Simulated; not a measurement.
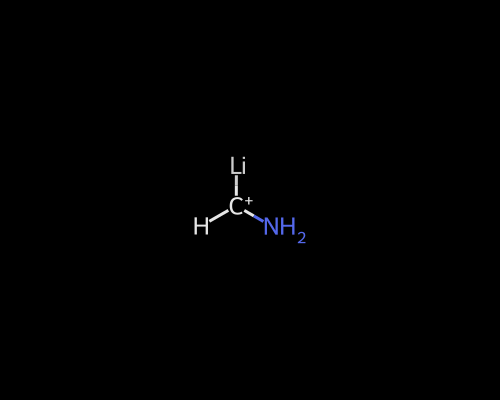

The drawing above gives the connectivity. State: charge +1, singlet. The computed structure is the end point of a PBE0-D4/def2-TZVP optimisation. No frequency run is at hand to confirm it as a minimum.

Describe the 3D structure.

It has 6 atoms: 1 carbon, 3 hydrogen, 1 lithium and 1 nitrogen (CH₃LiN⁺). As SMILES it reads `[Li][CH+]N`. The point group is Cs. All atoms lie on one plane. Coordination: 1 C trigonal planar; 1 N trigonal planar.

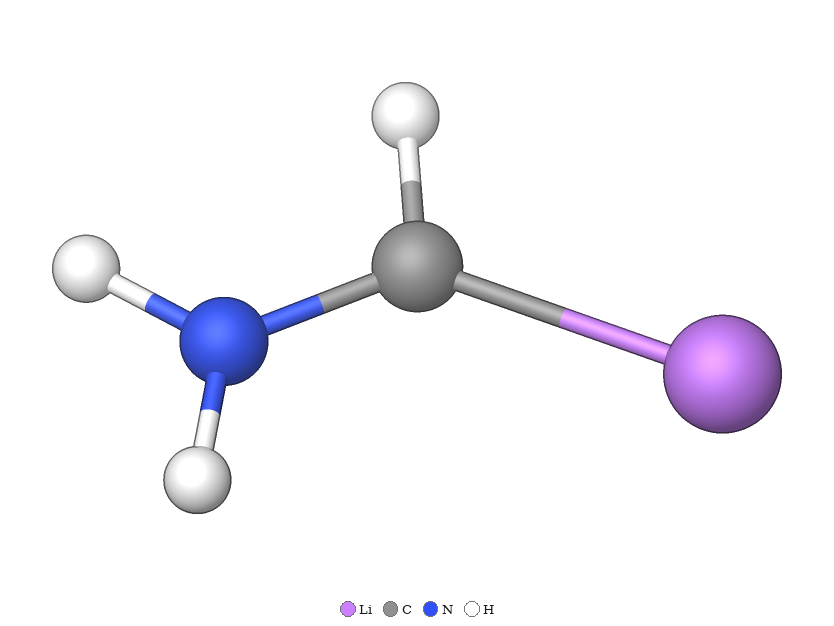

Cost: the PBE0-D4/def2-TZVP relaxation behind this (6 atoms in its input) needed 3.3 s of wall time on 2 threads of AMD EPYC 9R45. The host was shared, so the time is rough. The program was a development build.
